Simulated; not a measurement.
Run report: Te, geometry relaxation

Te (Im-3m, 1 atom in the cell), computed with DFT, PBE, PAW with the program's default frozen-core files, scalar-relativistic, no spin polarisation.

The structure was built on a prototype by a generator; it need not be a known phase. It belongs to a series of runs on one base structure; here: cell relaxed at zero pressure. Figures and captions count atoms from 1; the log counts them from 0 in places.

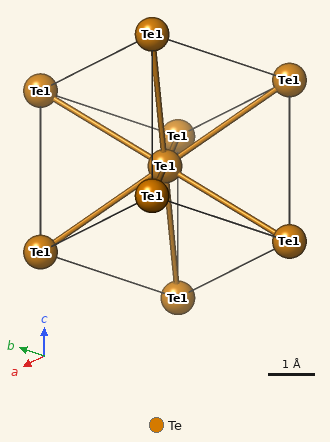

*The structure as given in the input (ball-and-stick view of the cell 2 times as large as that of the calculation, set on its symmetry axes, seen at an oblique angle; atoms are numbered from 1 in the order of the input).*

**The input**
```yaml
crystal:
  lattice:
    - [-1.9354383203, 1.9354383203, 1.9354383203]
    - [1.9354383203, -1.9354383203, 1.9354383203]
    - [1.9354383203, 1.9354383203, -1.9354383203]
  atoms:
    - { symbol: Te, position: [0.0, 0.0, 0.0] }
kpoints:
  mp_grid: { grid: [15, 15, 15] }
scf:
  occupations: { method: fermi_dirac, width: 0.1 }
hamiltonian:
  xc: pbe
  pseudopotentials: { kind: paw }
output:
  forces: true
  stress: true
  write_density: true
  write_potential: true
  elf: true
  volumetric_format: npy
relax:
  f_tol: 0.005
  max_steps: 40
  cell: {}
```

Launched with:
```bash
dft run input.yaml --threads 1 --pin off --max-ram 3584MiB --backend cpu --events-out ev --progress --plain --runs-dir out
```

**What the program printed**
```
Engine: dft, aarch64-unknown-linux-gnu
Pseudopotentials: kind: paw
Pseudopotential: Te, paw, valence charge 16, recommended cutoff 420 eV (normal), Te.paw
Functional definition: PBE
  parameter kappa = 0.804
  parameter beta = 0.06672455060314922
  exchange = pbe_x(kappa = kappa, mu = beta*pi^2/3)
  correlation = pbe_c(beta = beta)
Crystal: 1 atoms, lattice volume = 29.000 Å³
Basis set: ecut = 420 eV, 555 PW (Γ), exchange–correlation on 48×48×48 points (8 copies of the dense FFT grid, shifted against one another)
Bands: 12, of which v1, the nominal top of the filled ones, is band 8 counted from 1 (7 counted from 0)
Symmetry: 48 space group operations
Space group: Im-3m (ITA 229), of the structure as read, at distance tolerance 3.1e-5 Å
k-points: 120 of 3375
Non-local potential: Te, projectors of the file, l = 0: 2, l = 1: 2, l = 2: 2, l = 3: 2
PAW form: soft (Blöchl's): semilocal exchange-correlation on the pseudo side does not see the compensation charge
PAW one-centre angular grid: Te, 590 points (default); XC on 64 Gauss nodes
Initial density: superposition of atomic densities (neutral atoms: chi_scale 0, normalization atom), corrected by the library's trained network
Initial wavefunctions: pseudopotential atomic-orbital guess
Functional: x = pbe(κ = 0.804, μ = 0.2195149727645171), c = pbe(β = 0.06672455060314922)
SCF iter   1: F=—  HF=-6979.653806 eV  |F-HF|=—  |Δ(HF+E_count)|=         —  Δρ=9.21e-4  dr2=1.62e-4  ethr=1.77e-3  ⟨swp⟩=5.2  Hψ=8708  notcnv=0
preconditioner: auto → Kerker (q_TF=auto, 2.471 Å⁻¹)  [metal: Δε(μ)=0.018 eV  Ē_g=12.358 eV  σ=0.100 eV  W_gap=0.05  n_scr=12 (ndim 8)  ℏωp=16.9 eV  f_vac=0.000  D(μ)=1.04/eV (n_scr^D=12)]
SCF iter   2: F=—  HF=-6979.653518 eV  |F-HF|=—  |Δ(HF+E_count)|=   2.89e-4  Δρ=4.88e-4  dr2=2.50e-5  ethr=1.02e-6  ⟨swp⟩=2.1  Hψ=3302  notcnv=0
SCF iter   3: F=—  HF=-6979.653566 eV  |F-HF|=—  |Δ(HF+E_count)|=   4.89e-5  Δρ=2.95e-4  dr2=9.45e-6  ethr=1.56e-7  ⟨swp⟩=2.7  Hψ=2268  notcnv=0
SCF iter   4: F=—  HF=-6979.653596 eV  |F-HF|=—  |Δ(HF+E_count)|=   2.95e-5  Δρ=3.50e-5  dr2=2.77e-7  ethr=5.91e-8  ⟨swp⟩=2.2  Hψ=1955  notcnv=0
iter 5 did not close the SCF: its close was put off for the readings that it lacked (scf_convergence_deferred on its scf_iter line)
SCF iter   5: F=-6979.653596 eV  HF=-6979.653596 eV  |F-HF|=5.68e-9  |Δ(HF+E_count)|=   8.21e-8  Δρ=9.26e-6  dr2=1.97e-8  ethr=1.73e-9  ⟨swp⟩=2.0  Hψ=2405  notcnv=0
SCF iter   6: F=-6979.653596 eV  HF=-6979.653596 eV  |F-HF|=4.05e-10  |Δ(HF+E_count)|=   1.04e-8  Δρ=1.44e-6  dr2=7.04e-10  ethr=1.23e-10  ⟨swp⟩=5.5  Hψ=7284  notcnv=0
SCF 1 converged in 6 iterations: F = -6979.653596 eV  dr2 = 7.04e-10
  greatest PAW one-centre occupation: 0.998 electrons in one spin orbital (limit 2), on the Te atom at site 0 (counted from 0), in its partial waves of l = 2
relax step   1: F+E_penalty+E_count = -6979.65359606 eV  Δ(F+E_penalty+E_count) = +0.000e0 eV  max|allowed force component| = 0.000e0 eV/Å  Δτ_max = 0.0000 Å  P = -0.709 GPa  Ω = 29.000 Å³  (6 SCF iters, dr2 threshold 1.00e-7 eV, accepted)
Crystal: 1 atoms, lattice volume = 28.548 Å³
Initial density: handed on by an earlier stage of this run
Initial wavefunctions: those handed on with the density
iter 1 solved again at ethr=1.24e-7 eV; its pass at ethr=3.10e-3 eV (dr2=1.98e-5 eV) is discarded
SCF iter   1: F=—  HF=-6979.654546 eV  |F-HF|=—  |Δ(HF+E_count)|=         —  Δρ=1.61e-4  dr2=7.77e-6  ethr=1.24e-7  ⟨swp⟩=3.0  Hψ=12567  notcnv=0
preconditioner: auto → Kerker (q_TF=auto, 2.477 Å⁻¹)  [metal: Δε(μ)=0.035 eV  Ē_g=12.438 eV  σ=0.100 eV  W_gap=0.09  n_scr=12 (ndim 8)  ℏωp=17.0 eV  f_vac=0.000  D(μ)=1.03/eV (n_scr^D=12)]
SCF iter   2: F=—  HF=-6979.654548 eV  |F-HF|=—  |Δ(HF+E_count)|=   1.86e-6  Δρ=1.13e-4  dr2=3.79e-6  ethr=4.85e-8  ⟨swp⟩=1.0  Hψ=1440  notcnv=0
SCF iter   3: F=—  HF=-6979.654549 eV  |F-HF|=—  |Δ(HF+E_count)|=   7.27e-7  Δρ=2.07e-5  dr2=1.43e-7  ethr=2.37e-8  ⟨swp⟩=1.1  Hψ=1464  notcnv=0
SCF iter   4: F=-6979.654549 eV  HF=-6979.654549 eV  |F-HF|=7.65e-9  |Δ(HF+E_count)|=   5.52e-8  Δρ=5.81e-6  dr2=4.05e-9  ethr=6.25e-10  ⟨swp⟩=8.4  Hψ=7321  notcnv=0
SCF 2 converged in 4 iterations: F = -6979.654549 eV  dr2 = 4.05e-9
relax step   2: F+E_penalty+E_count = -6979.65454892 eV  Δ(F+E_penalty+E_count) = -9.529e-4 eV  max|allowed force component| = 0.000e0 eV/Å  Δτ_max = 0.0000 Å  P = +0.106 GPa  Ω = 28.548 Å³  energy of the carried Pulay correction = +8.608e-5 eV  (4 SCF iters, dr2 threshold 1.00e-7 eV, accepted)
Crystal: 1 atoms, lattice volume = 28.607 Å³
iter 1 solved again at ethr=3.94e-9 eV; its pass at ethr=3.10e-3 eV (dr2=6.31e-7 eV) is discarded
SCF iter   1: F=—  HF=-6979.654555 eV  |F-HF|=—  |Δ(HF+E_count)|=         —  Δρ=2.24e-5  dr2=1.24e-7  ethr=3.94e-9  ⟨swp⟩=3.0  Hψ=11901  notcnv=0
preconditioner: auto → Kerker (q_TF=auto, 2.476 Å⁻¹)  [metal: Δε(μ)=0.035 eV  Ē_g=12.427 eV  σ=0.100 eV  W_gap=0.09  n_scr=12 (ndim 8)  ℏωp=17.0 eV  f_vac=0.000  D(μ)=1.03/eV (n_scr^D=12)]
SCF iter   2: F=—  HF=-6979.654556 eV  |F-HF|=—  |Δ(HF+E_count)|=   1.28e-6  Δρ=1.54e-5  dr2=5.92e-8  ethr=7.73e-10  ⟨swp⟩=1.0  Hψ=1440  notcnv=0
SCF iter   3: F=-6979.654556 eV  HF=-6979.654556 eV  |F-HF|=6.77e-10  |Δ(HF+E_count)|=   1.51e-8  Δρ=2.74e-6  dr2=2.37e-9  ethr=1.77e-10  ⟨swp⟩=7.4  Hψ=6672  notcnv=0
SCF 3 converged in 3 iterations: F = -6979.654556 eV  dr2 = 2.37e-9
relax step   3: F+E_penalty+E_count = -6979.65455649 eV  Δ(F+E_penalty+E_count) = -7.568e-6 eV  max|allowed force component| = 0.000e0 eV/Å  Δτ_max = 0.0000 Å  P = -0.003 GPa  Ω = 28.607 Å³  energy of the carried Pulay correction = +7.487e-5 eV  (3 SCF iters, dr2 threshold 2.83e-8 eV, accepted)
Initial wavefunctions: pseudopotential atomic-orbital guess (no wavefunctions were taken with the density)
iter 1 solved again at ethr=2.26e-7 eV; its pass at ethr=3.10e-3 eV (dr2=3.61e-5 eV) is discarded
SCF iter   1: F=—  HF=-6979.654484 eV  |F-HF|=—  |Δ(HF+E_count)|=         —  Δρ=1.28e-5  dr2=8.12e-9  ethr=2.26e-7  ⟨swp⟩=3.0  Hψ=12286  notcnv=0
eigensolver tolerance schedule: the retry pair's looser diagonalisation over-reported the residual by 4447.03 of it (diagonalisation noise at 0.48 of the residual, at the tolerance the schedule requests for it); recorded, not acted on — ethr = c·dr2/N_el stays at c = 1.0e-1
SCF iter   2: F=—  HF=-6979.654485 eV  |F-HF|=—  |Δ(HF+E_count)|=   1.09e-6  Δρ=6.53e-6  dr2=3.09e-9  ethr=5.07e-11  ⟨swp⟩=2.8  Hψ=2605  notcnv=0
SCF iter   3: F=—  HF=-6979.654485 eV  |F-HF|=—  |Δ(HF+E_count)|=   4.75e-9  Δρ=1.64e-6  dr2=5.76e-10  ethr=1.93e-11  ⟨swp⟩=2.8  Hψ=2407  notcnv=0
SCF iter   4: F=—  HF=-6979.654485 eV  |F-HF|=—  |Δ(HF+E_count)|=  1.14e-10  Δρ=3.27e-7  dr2=1.40e-11  ethr=3.60e-12  ⟨swp⟩=2.0  Hψ=1805  notcnv=0
SCF iter   5: F=-6979.654485 eV  HF=-6979.654485 eV  |F-HF|=1.82e-12  |Δ(HF+E_count)|=  1.46e-11  Δρ=5.54e-8  dr2=8.80e-13  ethr=1.00e-12  ⟨swp⟩=6.4  Hψ=6850  notcnv=0
SCF 4 converged in 5 iterations: F = -6979.654485 eV  dr2 = 8.80e-13
relax step   4: F+E_penalty+E_count = -6979.65448540 eV  Δ(F+E_penalty+E_count) = +7.108e-5 eV  max|allowed force component| = 0.000e0 eV/Å  Δτ_max = 0.0000 Å  P = -0.003 GPa  Ω = 28.607 Å³  stress off target by 2.54e-3 GPa  SCF on the basis re-selected at this cell (its energy is not comparable with the rows above)  (5 SCF iters)
```

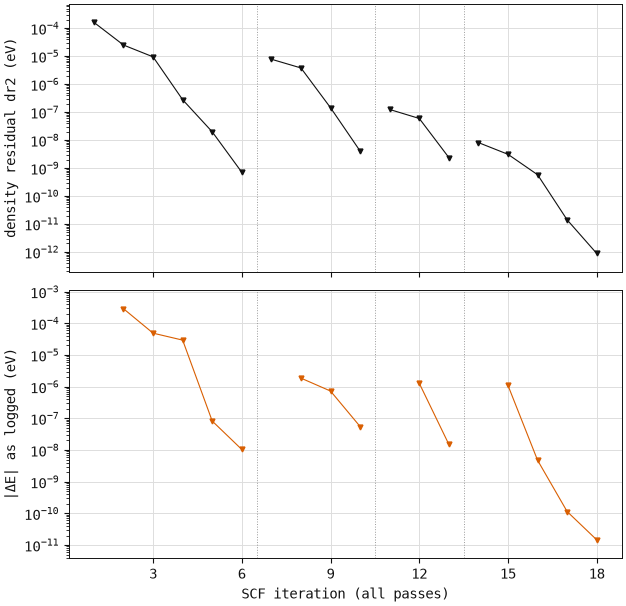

*Convergence of the self-consistent field: density residual dr2 and size of the energy change against the SCF iteration. The dotted lines part the SCF passes of the relaxation: geometry steps, rejected trials and re-solves on a re-selected basis.*

The passes take 6, 4, 3 and 5 iterations.

```
basis re-selected at this cell: Δ(F+E_penalty+E_count) = +7.108e-5 eV, ΔP = +0.000 GPa vs the last step (what re-selecting the basis moved, of the pressure what is left beyond the Pulay correction that the steps carried, after the strain that the cell walked since its last selection, with what the two solves' SCF thresholds leave and, on support functions, any second-order correction that the steps lacked; it is no measure of the basis error at this ecutwfc). This SCF's stress stands 2.54e-3 GPa from its target on what of the cell is left free (relax.cell.stress_tol is 5.00e-2 GPa) and its largest allowed force component is 0.00e0 eV/Å (relax.f_tol is 5.00e-3 eV/Å): within both
SCF converged after 5 iterations
Free energy (F): -6979.654485 eV
Harris-Foulkes:  -6979.654485 eV  (|F-HF|=1.82e-12)
Internal energy: -6979.622149 eV  (E = F + TS)
E sigma→0 (E₀):  -6979.638317 eV
Entropy (-TS):   -0.032337 eV (-32.337 meV/atom)
Fermi energy:    11.143350 eV
--- Per-component energies (eV) ---
  E_band       = -227.412548
  E_kinetic    = 180.005827
  E_local      = -1030.842268  (includes V_loc(G=0)·N_el)
  E_nonlocal   = -310.624339
  E_hartree    = 708.590334
  E_xc         = -124.113174
  E_vxc        = -103.894148  (∫ρ·V_xc dr)
  E_paw        = -4661.874856  (= ΣΔE_a)
  E_vpaw       = -379.238075  (= ΣTr[D̂ρ^β])
  E_aug_tail   = -0.000229  (compensation charges beyond the density's cutoff)
  E_ewald      = -1740.763444
  E_smearing   = -0.032337  (= −TS)
  E_closure    = -0.000000  (closes the sum)
  Σ components = -6979.654485   (vs F -6979.654485, Δ=0.00e0)
--- Forces (eV/Å), atoms counted from 1 ---
  atom   1  Te     0.00000000    -0.00000000    -0.00000000
  max |Σ_I F_I| component: 5.18e-31 eV/Å
--- Stress (GPa, compression-positive) ---
       -0.002539      -0.000000       0.000000
        0.000000      -0.002539      -0.000000
       -0.000000      -0.000000      -0.002539
  P = ⅓ Tr σ = -0.0025 GPa (-0.025 kbar)
--- Band table (eV; the first three rows and the last of 120) ---
  k-point 0: bands = ["-26.1280", "-26.1280", "-26.1280", "-26.1055", "-26.1055", "-2.6982", "14.0772", "14.0772", "14.0772", "20.8865", "21.3111", "21.3111"]
  k-point 1: bands = ["-26.1283", "-26.1272", "-26.1260", "-26.1059", "-26.1056", "-2.6181", "13.4995", "13.8747", "14.0370", "20.6950", "20.7782", "21.4450"]
  k-point 2: bands = ["-26.1291", "-26.1252", "-26.1205", "-26.1069", "-26.1060", "-2.3797", "12.1494", "13.3742", "13.9215", "19.6210", "19.9635", "22.0806"]
  k-point 119: bands = ["-26.1294", "-26.1291", "-26.0869", "-26.0869", "-26.0868", "2.3986", "8.1481", "8.2451", "8.2451", "14.1458", "14.3604", "27.4514"]
--- Relaxed structure (3 steps of the walk, 3 accepted, 1 SCFs on fresh bases) ---
  F+E_penalty+E_count = -6979.65448540 eV   max|allowed force component| = 0.000e0 eV/Å   (the final SCF, on the basis selected at the relaxed cell)
  cell:  # Å, volume = 28.6066 Å³
    - [-1.9266460281201354, 1.9266460281201354, 1.9266460281201354]
    - [1.9266460281201354, -1.9266460281201354, 1.9266460281201354]
    - [1.9266460281201354, 1.9266460281201354, -1.9266460281201354]
  atoms:
    - { symbol: Te, position: [0.0, 0.0, 0.0] }
```

**File rho_z.tsv**
```
# z_ang	rho[e/angstrom^3]
# format = dft-planar-average/11
# lattice	-1.926646028	1.926646028	1.926646028
# lattice	1.926646028	-1.926646028	1.926646028
# lattice	1.926646028	1.926646028	-1.926646028
# sites	1
# site	52	0.000000000	0.000000000	0.000000000
0.000000	1.433362e0
0.139044	1.367359e0
0.278087	1.187699e0
0.417131	9.419408e-1
0.556175	6.892886e-1
0.695219	4.797396e-1
0.834262	3.371414e-1
0.973306	2.545805e-1
1.112350	2.069717e-1
1.251393	1.743349e-1
1.390437	1.513638e-1
1.529481	1.379173e-1
1.668524	1.334544e-1
1.807568	1.379173e-1
1.946612	1.513638e-1
2.085656	1.743349e-1
2.224699	2.069717e-1
2.363743	2.545805e-1
2.502787	3.371414e-1
2.641830	4.797396e-1
2.780874	6.892886e-1
2.919918	9.419408e-1
3.058961	1.187699e0
3.198005	1.367359e0
```

**Trajectory as extended XYZ (Å, eV, eV/Å), 4 frames, from step=1 to step=4**
```
1
Lattice="-1.9354 1.9354 1.9354 1.9354 -1.9354 1.9354 1.9354 1.9354 -1.9354" Properties=species:S:1:pos:R:3:forces:R:3 step=1 energy=-6979.65360 pressure_GPa=-0.71
Te    0.0000    0.0000    0.0000    0.0000   0.0000   0.0000
1
Lattice="-1.9253 1.9253 1.9253 1.9253 -1.9253 1.9253 1.9253 1.9253 -1.9253" Properties=species:S:1:pos:R:3:forces:R:3 step=2 energy=-6979.65455 pressure_GPa=0.11
Te    0.0000    0.0000    0.0000    0.0000   0.0000   0.0000
1
Lattice="-1.9266 1.9266 1.9266 1.9266 -1.9266 1.9266 1.9266 1.9266 -1.9266" Properties=species:S:1:pos:R:3:forces:R:3 step=3 energy=-6979.65456 pressure_GPa=-0.00
Te    0.0000    0.0000    0.0000    0.0000   0.0000   0.0000
1
Lattice="-1.9266 1.9266 1.9266 1.9266 -1.9266 1.9266 1.9266 1.9266 -1.9266" Properties=species:S:1:pos:R:3:forces:R:3 step=4 energy=-6979.65449 pressure_GPa=-0.00
Te    0.0000    0.0000    0.0000    0.0000   0.0000   0.0000
```

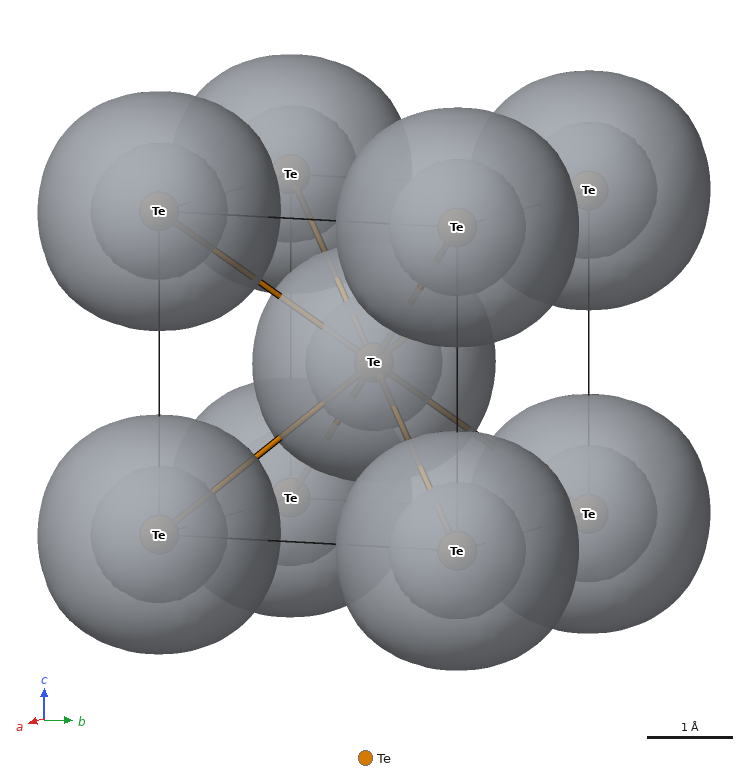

*Isosurface of the ELF at 0.45 (grey), seen slightly off an axis. Only the valence region is drawn (cores and ρ < 0.01 e/Å³ removed). Sticks mark near contacts. The outline is the cell set on symmetry axes.*

Profiles from the grid: Te–Te (3.34 Å): the ELF peaks at about 0.60 in the valence shell of Te, 1.2 Å from its nucleus, and drops to about 0.35 between the two atoms. The fields are those of the smooth PAW valence density.

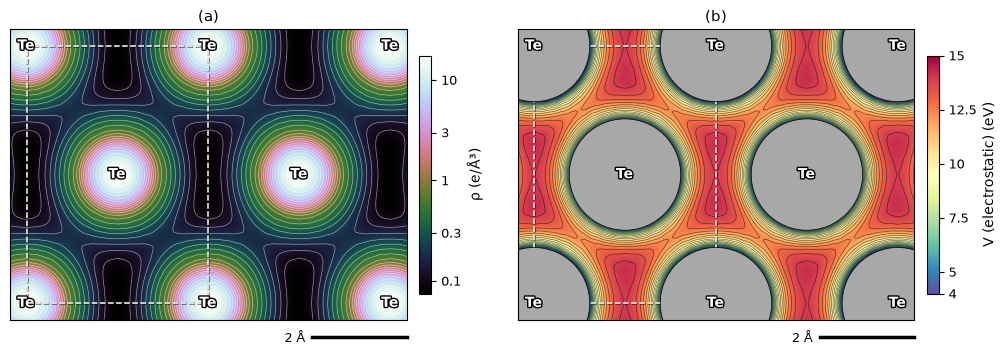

*(a) valence electron density; (b) electrostatic potential energy of an electron on the (101) plane of the conventional cell. Grey discs, where drawn, cover atomic cores.*

The section cuts through Te sites. Te–Te (3.34 Å): ρ at the midpoint is about 0.18 e/Å³. Away from the nuclei the density in this plane falls to 0.07 e/Å³ at its lowest. Outside the cores the potential energy rises away from the atoms and is highest about 2.0 Å from the nearest atoms; outside the discs it spans about 10 eV, and its zero is arbitrary.

**Results in brief**

```csv
quantity,value
outcome,converged
space group (tolerance 0.01 Å),Im-3m (229)
electrons treated,16
free energy,−6979.6545 eV
Fermi energy,11.143 eV
pressure,0.00 GPa
final volume,28.61 Å³
largest force (length of the vector) at the end,under 0.001 eV/Å
final cell,"a = 3.337 Å, b = 3.337 Å, c = 3.337 Å, α = 109.47°, β = 109.47°, γ = 109.47°"
hardware,"1 thread of Arm Neoverse V1, 24 GiB of memory available, shared host"
wall time,8.8 s
peak memory,0.33 GiB
```
